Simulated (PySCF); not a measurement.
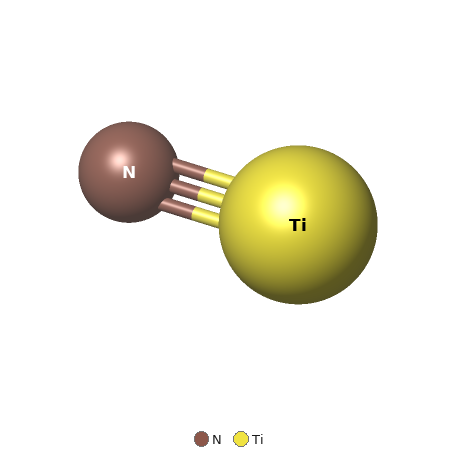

Charge 0, doublet. Computed geometry: PBE0-D3(BJ)/def2-SVP optimisation. No frequency run is at hand to confirm it as a minimum. Other spin states may lie lower. Method: UKS PBE0, IGLO-III on N, def2-TZVP-core on Ti, non-relativistic (PySCF 2.14.0).

Computed properties:

The species is TiN (`[N]#[Ti]`).
- ⟨S²⟩ of the determinant: 0.755
- isotropic g value: 2.00272

The run may have ended in an electronic state that isn't the lowest.

The PySCF run behind this (2 atoms in its input) took 20 s on one thread (processor not recorded).
